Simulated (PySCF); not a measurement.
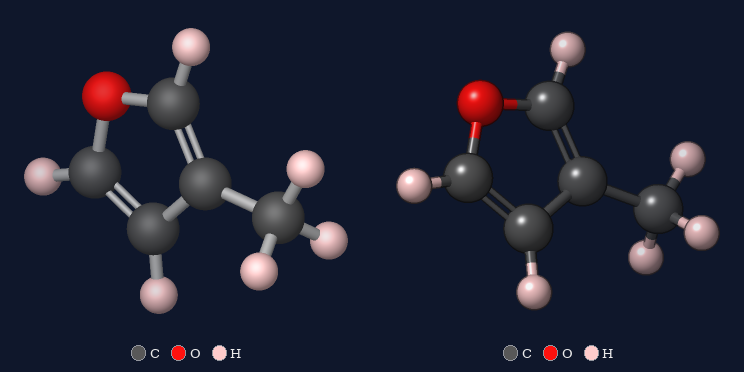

Source: calculation with PySCF.

Two views of one molecule.

Describe the molecule.

It has 12 atoms: 5 carbon, 6 hydrogen and 1 oxygen (C5H6O). As SMILES it reads `Cc1ccoc1`. Independent rings (smallest set): 1 of 5 members, 1 of them aromatic. Coordination: 1 C tetrahedral; 4 C trigonal planar; 1 O bent.

Timing: the PBE0-D3(BJ)/def2-SVP geometry optimisation behind this (12 atoms in its input) needed 59 s on one thread of Arm Neoverse V1, with a peak memory of 0.47 GiB. The host was shared with other jobs.
